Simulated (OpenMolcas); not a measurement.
Single-point calculation of BPH6 (part 3 of 3)

Continued. System: BPH6, SMILES [BH3-][PH3+]. Method: CASSCF/ANO-XS-VDZP, DKH2 (OpenMolcas 26.06). The geometry comes from this level: PBE0-D4/def2-TZVP.

Geometry of the input (Å):
```
B  -0.5561  0.2272  -0.9140
P  0.4339  -0.1816  0.6677
H  -1.6934  0.3431  -0.5201
H  -0.3678  -0.7302  -1.6280
H  -0.0555  1.2542  -1.3099
H  0.4188  0.7557  1.7188
H  1.8231  -0.3803  0.5471
H  0.0892  -1.3452  1.3826
```

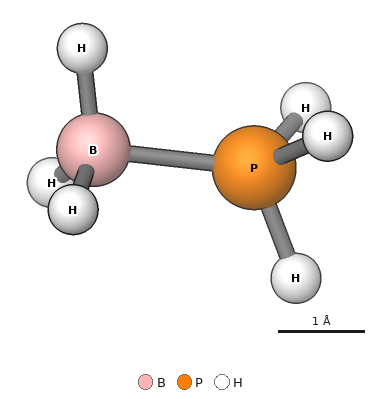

Figure 1. The structure as given in the input (ball-and-stick view, seen at a tilt).

**File coord.xyz**
```
8

B     -0.556100     0.227200    -0.914000
P      0.433900    -0.181600     0.667700
H     -1.693400     0.343100    -0.520100
H     -0.367800    -0.730200    -1.628000
H     -0.055500     1.254200    -1.309900
H      0.418800     0.755700     1.718800
H      1.823100    -0.380300     0.547100
H      0.089200    -1.345200     1.382600
```

Launch command:
```bash
export MOLCAS_MEM=1860
pymolcas step2.inp > step2.log
```

**Summary**

| quantity | value |
| --- | --- |
| outcome | converged |
| total energy | −369.710569 hartree |
| CASSCF energy | −369.710569 hartree |
| basis functions | 62 |
| hardware | 1 thread of Arm Neoverse V1, 24 GiB of memory available, shared host |
| wall time | 5.7 s |
| peak memory | 0.37 GiB |

**Remarks**

Also noted for this run: an active orbital turned away from the chosen space; an active orbital is nearly full or empty.
